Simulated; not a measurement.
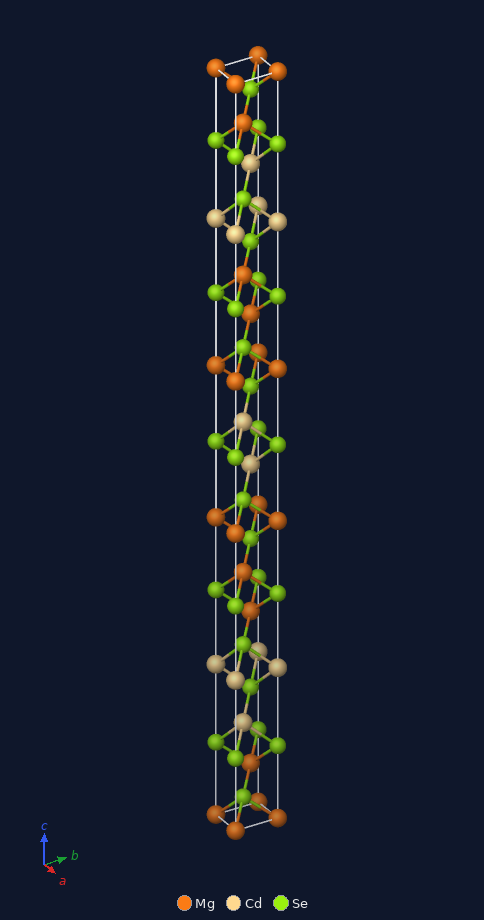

A ball-and-stick picture of a crystal structure, seen slightly off an axis. The edges of the conventional unit cell are marked. Cell: a = 3.96 Å, b = 3.96 Å, c = 48.62 Å, α = 90.00°, β = 90.00°, γ = 120.00°.

Origin of the cell: a structure type filled with these elements by a generator (whether the compound takes this form wasn't checked). Earlier steps of the study, as a rule a relaxation of our own, may have changed the cell and positions, so they can lie some per cent off the listed ones. An electronic-structure calculation with the program was run on it.

Question: Caption:

Answer: The formula is Mg₃Cd₂Se₅. The lattice is rhombohedral (trigonal R) and the space group R-3m (No. 166). Cell content: 9 Mg, 6 Cd, 15 Se, that is 3 formula units. Mg bonds to six Se in an octahedral arrangement at about 2.8 Å. The Cd atoms are each bonded to six Se in an octahedral arrangement at about 2.8 Å. Se takes three kinds of site: 6c with six Mg in an octahedral arrangement at about 2.8 Å; 6c with three Mg and three Cd in an octahedral arrangement (about 2.8 Å to Mg, 2.9 Å to Cd); 3b with six Cd in an octahedral arrangement at about 2.8 Å. The bonds build a three-dimensional framework.

All computed values are from DFT PBE, scalar-relativistic, plane waves, PAW. Settings: E_cut = 420 eV, k-points about 0.15 Å⁻¹ apart, Gaussian smearing of 0.02 eV, no spin polarisation.

Question: Is the electronic structure metallic or gapped?

Answer: A semiconductor at this level, with a gap of 0.46 eV, indirect.

Question: What does a Bader analysis give?

Answer: Mg +1.63 e; Cd +0.81 e; Se -1.63 to -0.80 e.

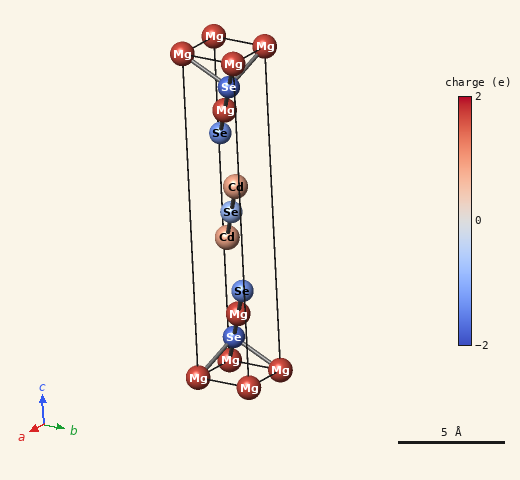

The atoms coloured by those charges. The run's cell of 10 atoms is drawn in a reduced setting, so axes and origin can differ from the first picture.

Question: Is this the relaxed geometry?

Answer: Yes. All forces vanish to within 0.01 eV/Å. The pressure is 0.0 GPa, close to zero.

Cost: the PBE single point behind this (10 atoms in its input) took 3.6 min (wall time) on 4 threads of Arm Neoverse V2, with a peak memory of 6.2 GiB. Launch command: `dft run input.yaml --threads 4 --pin off --max-ram 8192MiB --backend cpu --events-out ev --progress --plain --runs-dir out`. The host was shared with other jobs. The program was a development build.
